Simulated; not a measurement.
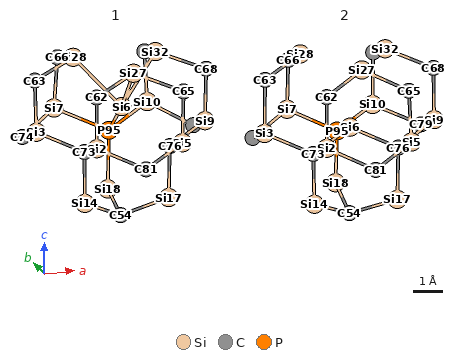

Two geometries of a defect cell of composition Si48C46P (cell charge −2), drawn at one scale. One is the start of a relaxation, the other its converged end. The picture is a ball-and-stick view of the atoms within 4.2 Å of the atom that moves most (axes of the cell of the calculation (origin shifted)), seen slightly off an axis.

Computed with DFT, PBEsol, PAW, plane waves. (plane-wave cutoff 420 eV; k-point mesh 1 × 1 × 1; mesh shifted by (0.25, 0.25, 0.25); collinear spin; atoms relaxed in a fixed cell; force threshold 0.03 eV/Å; at most 80 steps)

**Which geometry has the lower energy?**

Structure 1 is the relaxed one. The energy falls by 7.483 eV per cell of the calculation in 9 accepted moves (10 points after the start). Largest force component: 9 eV/Å at the start, 0.023 eV/Å at the end. The line search rejected the trial step at point 8 of the run. A Si atom moves most: 0.82 Å roughly along [0 −1 3]. Largest moves by element: Si 0.82 Å, P 0.20 Å, C 0.14 Å. The cell doesn't change. Among the contacts that change: Si–Si 3.084 → 4.023 Å, Si–Si 3.120 → 2.317 Å, Si–Si 3.121 → 2.441 Å, Si–Si 3.071 → 2.451 Å. New bonds form: Si–Si (3.07 → 2.45 Å), Si–Si (3.12 → 2.32 Å), Si–Si (3.12 → 2.44 Å). Among the angles between lasting bonds that change: Si–P–Si 108.3° → 130.1°, Si–P–Si 112.0° → 105.1°, Si–P–Si 110.2° → 104.5°. Cost: 41 s on 1 × NVIDIA H100 80GB HBM3 with 4 threads of AMD EPYC 7R13 Processor, peak memory 1.4 GiB.

Limits of the set-up: the cell is charged, on a uniform background, and energies carry no finite-size correction.
